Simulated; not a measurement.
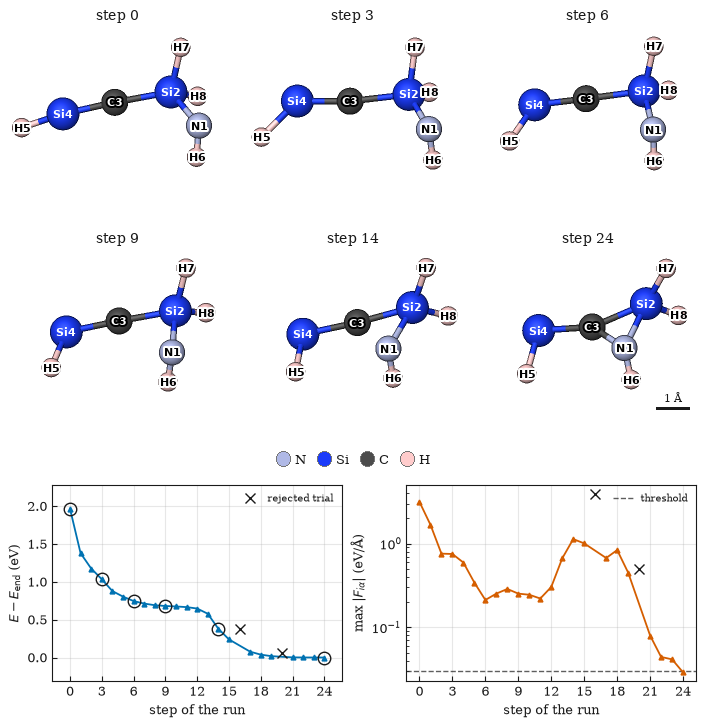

Frames of a relaxation of CH4NSi2 (charge −1), marked on the history of the run. The picture is a ball-and-stick view, seen from a free direction.



Theory: RKS PBE-D4/def2-SVPD.

Input
```yaml
crystal:
  periodic: [false, false, false]
  atoms:
    - {symbol: N, position_ang: [-1.119921, 0.944283, -0.171348]}
    - {symbol: Si, position_ang: [-0.122834, -0.364042, 0.493807]}
    - {symbol: C, position_ang: [1.421051, -0.710394, -0.324792]}
    - {symbol: Si, position_ang: [2.832708, -0.974050, -1.135558]}
    - {symbol: H, position_ang: [3.885156, -1.488124, -1.938352]}
    - {symbol: H, position_ang: [-1.345840, 0.764610, -1.143798]}
    - {symbol: H, position_ang: [0.026228, 0.044857, 1.936096]}
    - {symbol: H, position_ang: [-1.079853, -1.527261, 0.510688]}
basis:
  gaussian: {orbitals: def2-SVPD}
total_charge: -1
hamiltonian: {xc: pbe, dispersion: d4}
relax: {f_tol: 0.03, max_steps: 250}
```

Launched with:
```bash
dft run in.yaml --threads 2 --pin off --events-out ev --progress --plain --max-ram 4352MiB
```

What happens along the run?

Answer. H5 moves most after the best rigid fit: 1.57 Å. Largest moves by element: H 1.57 Å, N 1.42 Å, Si 0.43 Å, C 0.29 Å. Among the contacts that change: N1–C3 3.036 → 1.469 Å, Si4–H5 1.420 → 1.580 Å, C3–Si4 1.649 → 1.790 Å, Si2–C3 1.781 → 1.825 Å. New bonds form, among them: N1–C3 (3.04 → 1.47 Å). Bond angles that change, for instance: C3–Si4–H5 166.0° → 94.9°, N1–Si2–C3 117.3° → 47.7°, Si2–C3–Si4 177.2° → 148.3°. Among other motions, torsion angles change about N1–Si2 by about 50°. After 22 accepted moves (24 points after the start) the energy has fallen by 1.968 eV. The largest force component goes from 3.2 to 0.029 eV/Å. The line search rejected the trial steps at points 16, 20 of the run, counted from 0. Cost: 54 s on 2 threads of Arm Neoverse V2, on a shared host. From step 0 to 3: Si4 moves most (0.51 Å), energy −0.933 eV. From step 3 to 6: H5 moves most (0.58 Å), energy −0.289 eV. From step 6 to 9: H6 moves most (0.53 Å), energy −0.066 eV. From step 9 to 14: N1 moves most (0.62 Å), energy −0.300 eV. From step 14 to 24: C3 moves most (0.30 Å), energy −0.380 eV.

```
step  E − E(0), eV  largest force component, eV/Å      note
   0        0.0000                         3.1545          
   1       -0.5894                         1.6807          
   2       -0.7919                         0.7598          
   3       -0.9332                         0.7527          
   4       -1.0898                         0.5945          
   5       -1.1630                         0.3423          
   6       -1.2217                         0.2125          
   7       -1.2552                         0.2531          
   8       -1.2768                         0.2876          
   9       -1.2874                         0.2530          
  10       -1.2932                         0.2453          
  11       -1.3018                         0.2212          
  12       -1.3206                         0.3040          
  13       -1.3894                         0.6680          
  14       -1.5877                         1.1343          
  15       -1.7284                         1.0069          
  16       -1.5970                         3.9527  rejected
  17       -1.8908                         0.6739          
  18       -1.9298                         0.8384          
  19       -1.9499                         0.4510          
  20       -1.9087                         0.5046  rejected
  21       -1.9660                         0.0798          
  22       -1.9672                         0.0443          
  23       -1.9676                         0.0415          
  24       -1.9677                         0.0290
```
